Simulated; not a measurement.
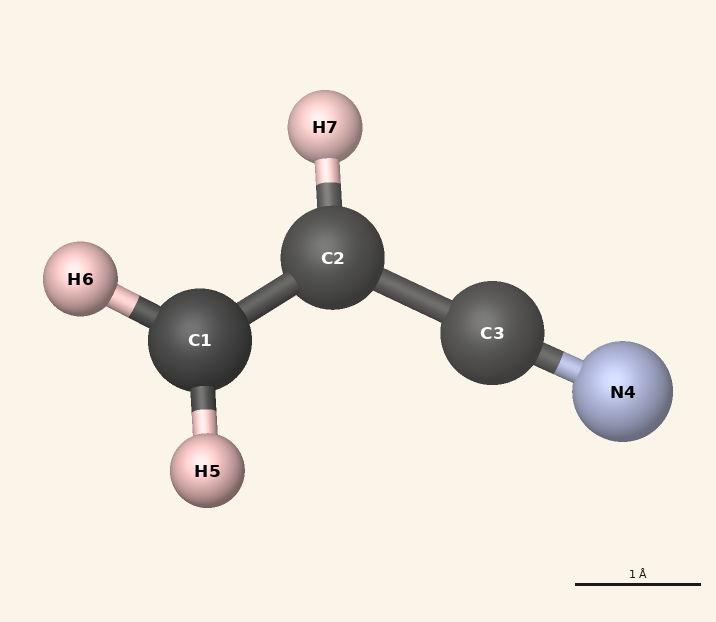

The computed structure is the end point of a PBE0-D4/def2-TZVP optimisation. No frequency run is at hand to confirm it as a minimum.

Describe the coordination of atom 2.

C2 has 3 neighbours (C1 at 1.33, C3 at 1.42, H7 at 1.08 Å); the arrangement is trigonal planar.

Describe the coordination of atom 1.

C1 has 3 neighbours (C2 at 1.33, H5 at 1.08, H6 at 1.08 Å); the arrangement is trigonal planar.

How are the neighbours of atom 3 arranged?

C3 has 2 neighbours (C2 at 1.42, N4 at 1.15 Å); the arrangement is linear.

Time and hardware: the PBE0-D4/def2-TZVP relaxation behind this (7 atoms in its input) took 6 s on 4 threads of Arm Neoverse V1. The host was shared with other jobs. The program was a development build.
